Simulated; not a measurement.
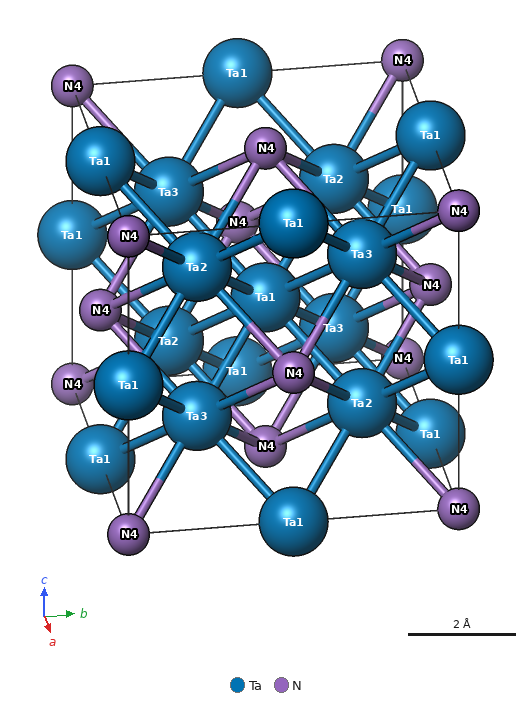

Figure 1. The input geometry (ball-and-stick view of the cell 4 times as large as that of the calculation, set on its symmetry axes, seen at an oblique angle; atoms are numbered from 1 in the order of the input). Near neighbours in the crystal (not all of them lie inside the picture): Ta has 8 Ta at 2.73 Å; Ta has 4 N at 2.73 Å and 4 Ta at 2.73 Å; N has 8 Ta at 2.73 Å.

# Single-point calculation, with input and output: Ta3N

Ta3N (Fm-3m, 4 atoms in the cell), computed with DFT, PBE, dispersion d3bjatm, plane waves, PAW, no spin polarisation.

The structure was made by swapping elements on the sites of another compound; it need not be a known phase. Figures and captions count atoms from 1; the log counts them from 0 in places.

## Log
```
Engine: dft, x86_64-unknown-linux-gnu
Pseudopotentials: kind: paw
Pseudopotential: Ta, paw, valence charge 13, recommended cutoff 420 eV (normal), Ta.paw
Pseudopotential: N, paw, valence charge 5, recommended cutoff 420 eV (normal), N.paw
Functional definition: PBE
  parameter kappa = 0.804
  parameter beta = 0.06672455060314922
  exchange = pbe_x(kappa = kappa, mu = beta*pi^2/3)
  correlation = pbe_c(beta = beta)
Crystal: 4 atoms, lattice volume = 62.639 Å³
Basis set: ecut = 420 eV, 1243 PW (Γ), exchange–correlation on 60×60×60 points (8 copies of the dense FFT grid, shifted against one another)
Bands: 27, of which v1, the nominal top of the filled ones, is band 22 counted from 1 (21 counted from 0)
Symmetry: 48 space group operations
Space group: Fm-3m (ITA 225), of the structure as read, at distance tolerance 4.0e-5 Å
k-points: 72 of 1728
Non-local potential: Ta, projectors of the file, l = 0: 3, l = 1: 2, l = 2: 2, l = 3: 1
Non-local potential: N, projectors of the file, l = 0: 2, l = 1: 2, l = 2: 1
PAW form: soft (Blöchl's): semilocal exchange-correlation on the pseudo side does not see the compensation charge
PAW one-centre angular grid: Ta, 590 points (default); XC on 64 Gauss nodes
PAW one-centre angular grid: N, 110 points (default); XC on 64 Gauss nodes
Initial density: superposition of atomic densities (neutral atoms: chi_scale 0, normalization atom), corrected by the library's trained network
Initial wavefunctions: pseudopotential atomic-orbital guess
Functional: x = pbe(κ = 0.804, μ = 0.2195149727645171), c = pbe(β = 0.06672455060314922)
SCF iter   1: F=—  HF=-30178.319151 eV  |F-HF|=—  |Δ(HF+E_count)|=         —  Δρ=9.67e-3  dr2=7.46e-2  ethr=1.77e-3  ⟨swp⟩=4.3  Hψ=8146  notcnv=0
preconditioner: auto → Kerker (q_TF=auto, 2.572 Å⁻¹)  [metal: Δε(μ)=0.005 eV  Ē_g=5.262 eV  σ=0.100 eV  W_gap=0.03  n_scr=14 (ndim 8)  ℏωp=21.0 eV  f_vac=0.000  D(μ)=1.87/eV (n_scr^D=14)]
SCF iter   2: F=—  HF=-30178.312415 eV  |F-HF|=—  |Δ(HF+E_count)|=   6.74e-3  Δρ=4.71e-3  dr2=1.71e-2  ethr=1.70e-4  ⟨swp⟩=1.0  Hψ=2520  notcnv=0
SCF iter   3: F=—  HF=-30178.310938 eV  |F-HF|=—  |Δ(HF+E_count)|=   1.48e-3  Δρ=7.62e-4  dr2=3.49e-4  ethr=3.89e-5  ⟨swp⟩=1.9  Hψ=2340  notcnv=0
SCF iter   4: F=—  HF=-30178.310900 eV  |F-HF|=—  |Δ(HF+E_count)|=   3.80e-5  Δρ=1.20e-4  dr2=1.01e-5  ethr=7.94e-7  ⟨swp⟩=2.0  Hψ=2377  notcnv=0
SCF iter   5: F=—  HF=-30178.310895 eV  |F-HF|=—  |Δ(HF+E_count)|=   4.90e-6  Δρ=2.90e-5  dr2=5.18e-7  ethr=2.30e-8  ⟨swp⟩=2.0  Hψ=2491  notcnv=0
SCF iter   6: F=-30178.310895 eV  HF=-30178.310895 eV  |F-HF|=4.33e-10  |Δ(HF+E_count)|=   6.62e-9  Δρ=7.29e-6  dr2=2.37e-8  ethr=2.27e-10  ⟨swp⟩=6.8  Hψ=7496  notcnv=0
SCF 1 converged in 6 iterations: F = -30178.310895 eV  dr2 = 2.37e-8
  greatest PAW one-centre occupation: 1.000 electrons in one spin orbital (limit 2), on the Ta atom at site 0 (counted from 0), in its partial waves of l = 0
```

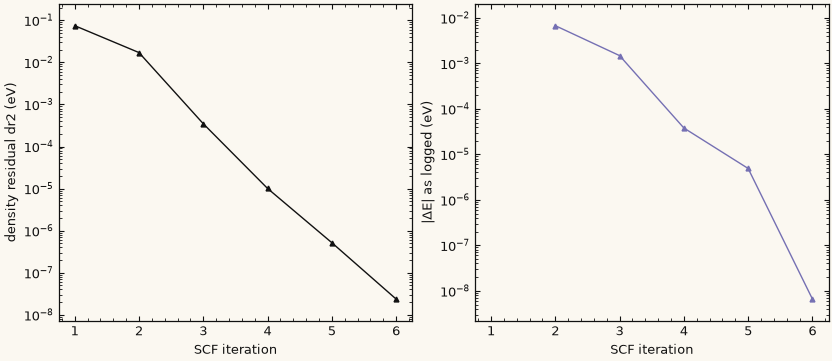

Figure 2. Convergence of the self-consistent field: density residual dr2 and size of the energy change against the SCF iteration. The residual falls at every step.

```
SCF converged after 6 iterations
Free energy (F): -30178.310895 eV
Harris-Foulkes:  -30178.310895 eV  (|F-HF|=4.33e-10)
Internal energy: -30178.301349 eV  (E = F + TS)
E sigma→0 (E₀):  -30178.306122 eV
Entropy (-TS):   -0.009547 eV (-2.387 meV/atom)
Fermi energy:    17.456727 eV
--- Per-component energies (eV) ---
  E_band       = -324.999585
  E_kinetic    = 1220.306619
  E_local      = -1876.178006  (includes V_loc(G=0)·N_el)
  E_nonlocal   = 94.886936
  E_hartree    = 638.942215
  E_xc         = -713.090029
  E_vxc        = -685.467146  (∫ρ·V_xc dr)
  E_paw        = -25315.961968  (= ΣΔE_a)
  E_vpaw       = -356.434858  (= ΣTr[D̂ρ^β])
  E_aug_tail   = 0.000471  (compensation charges beyond the density's cutoff)
  E_ewald      = -4225.320544
  E_disp       = -1.887042  (pairwise vdW)
  E_smearing   = -0.009547  (= −TS)
  E_closure    = -0.000000  (closes the sum)
  Σ components = -30178.310895   (vs F -30178.310895, Δ=0.00e0)
--- Forces (eV/Å), atoms counted from 1 ---
  atom   1  Ta     0.00000000    -0.00000000    -0.00000000
  atom   2  Ta     0.00000000     0.00000000     0.00000000
  atom   3  Ta     0.00000000    -0.00000000    -0.00000000
  atom   4  N     -0.00000000     0.00000000     0.00000000
  max |Σ_I F_I| component: 1.20e-16 eV/Å
--- Stress (GPa, compression-positive) ---
       -4.314672      -0.000000      -0.000000
        0.000000      -4.314672       0.000000
        0.000000       0.000000      -4.314672
  P = ⅓ Tr σ = -4.3147 GPa (-43.147 kbar)
--- Band table (eV; the first three rows and the last of 72) ---
  k-point 0: bands = ["-50.3748", "-50.3175", "-49.2235", "-17.0156", "-17.0156", "-17.0156", "-16.9347", "-16.9347", "-16.9347", "-15.7566", "-15.7566", "-15.7566", "3.2147", "12.3413", "13.1009", "13.1009", "13.1009", "13.9082", "13.9082", "16.8295", "16.8295", "16.8295", "19.2941", "19.2941", "19.2941", "21.1500", "21.1500"]
  k-point 1: bands = ["-50.3734", "-50.3182", "-49.2243", "-17.0530", "-17.0265", "-17.0265", "-16.9275", "-16.9275", "-16.8920", "-15.7635", "-15.7527", "-15.7527", "3.2445", "12.0011", "13.0335", "13.0335", "13.5994", "14.0912", "14.0912", "16.7246", "16.7798", "16.7798", "19.0220", "19.2356", "19.2356", "21.0325", "21.0325"]
  k-point 2: bands = ["-50.3694", "-50.3204", "-49.2264", "-17.0953", "-17.0500", "-17.0500", "-16.9140", "-16.9140", "-16.8378", "-15.7789", "-15.7419", "-15.7419", "3.3235", "11.6274", "12.9402", "12.9402", "14.4248", "14.5145", "14.5145", "16.3630", "16.6556", "16.6556", "18.5861", "19.0751", "19.0751", "20.6792", "20.6792"]
  k-point 71: bands = ["-50.3394", "-50.3394", "-49.2391", "-17.3372", "-17.0637", "-17.0614", "-17.0614", "-16.7111", "-16.7038", "-15.7653", "-15.7653", "-15.6524", "3.6508", "12.2889", "12.2889", "13.5623", "14.1912", "15.5275", "15.5275", "16.2849", "16.5957", "17.4522", "17.4522", "18.7955", "18.7955", "19.5000", "19.5783"]
```

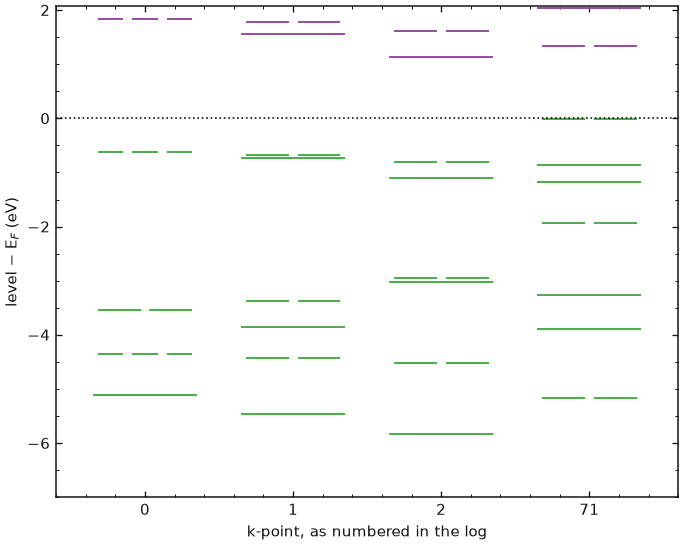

Figure 3. Kohn–Sham levels near the Fermi level (dotted) at the few k-points that the log prints; levels within 0.02 eV of each other stand side by side. The system is metallic on the full mesh.

This output came from the following input.

## Input
```yaml
crystal:
  lattice:
    - [0.0, 3.1521360812, 3.1521360812]
    - [3.1521360812, 0.0, 3.1521360812]
    - [3.1521360812, 3.1521360812, 0.0]
  atoms:
    - { symbol: Ta, position: [0.5, 0.5, 0.5] }
    - { symbol: Ta, position: [0.25, 0.25, 0.25] }
    - { symbol: Ta, position: [0.75, 0.75, 0.75] }
    - { symbol: "N", position: [0.0, 0.0, 0.0] }
basis:
  ecutwfc: 420
kpoints:
  mp_grid: { grid: [12, 12, 12] }
hamiltonian:
  xc: pbe
  dispersion: d3bjatm
scf:
  occupations: { method: gaussian, width: 0.1 }
output:
  forces: true
  eigenvalues: true
  stress: true
```

Launch command:
```bash
dft run input.yaml --threads 1 --pin off --max-ram 2560MiB --backend cpu --events-out ev --progress --plain --runs-dir out
```

## Key numbers

| quantity | value |
| --- | --- |
| outcome | converged |
| space group (tolerance 0.01 Å) | Fm-3m (225) |
| electrons treated | 44 |
| free energy | −30178.3109 eV |
| Fermi energy | 17.457 eV |
| gap on the k-point mesh | none (metallic) |
| pressure | −4.31 GPa |
| largest force (length of the vector) | under 0.001 eV/Å |
| hardware | 1 thread of Intel Xeon (Granite Rapids), 192 GiB of memory available, shared host |
| wall time | 3.3 s |
| peak memory | 0.43 GiB |

## Notes

Settings chosen away from the usual ones: hamiltonian.dispersion set to d3bjatm. Spin–orbit coupling is left out, which matters for Ta.
